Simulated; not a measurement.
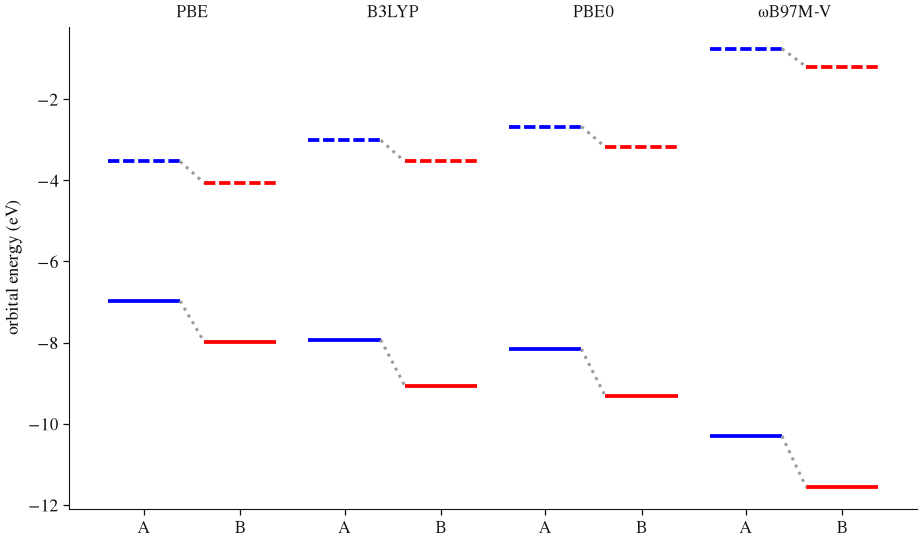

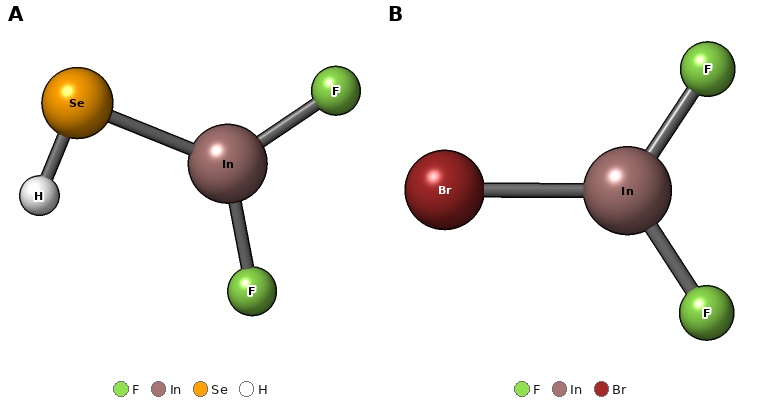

One change: A, InHSeF₂ (SMILES [F][In]([F])[SeH]), becomes B, InBrF₂ (SMILES [F][In]([F])[Br]). SeH on In is replaced by Br. HOMO (solid) and LUMO (dashed) computed in def2-TZVPP at PBE0-D4/def2-TZVP geometries, both minima by their frequencies, gas phase.

### What does the change do to HOMO and LUMO?

PBE: the HOMO falls by 1.01 eV, the LUMO falls by 0.53 eV, and the separation goes from 3.44 to 3.91 eV. B3LYP: the HOMO falls by 1.13 eV, the LUMO falls by 0.52 eV, and the separation goes from 4.92 to 5.53 eV. PBE0: the HOMO falls by 1.17 eV, the LUMO falls by 0.51 eV, and the separation goes from 5.48 to 6.15 eV. ωB97M-V: the HOMO falls by 1.26 eV, the LUMO falls by 0.44 eV, and the separation goes from 9.55 to 10.36 eV.

### Do the functionals agree on the effect?

They agree on the direction for both levels; the HOMO shift lies between −1.26 and −1.01 eV and the LUMO shift between −0.53 and −0.44 eV, while the separations themselves differ by up to 6.4 eV between functionals.

Caveats: core potentials past krypton; spin-orbit coupling is left out, and with In it can shift these values.
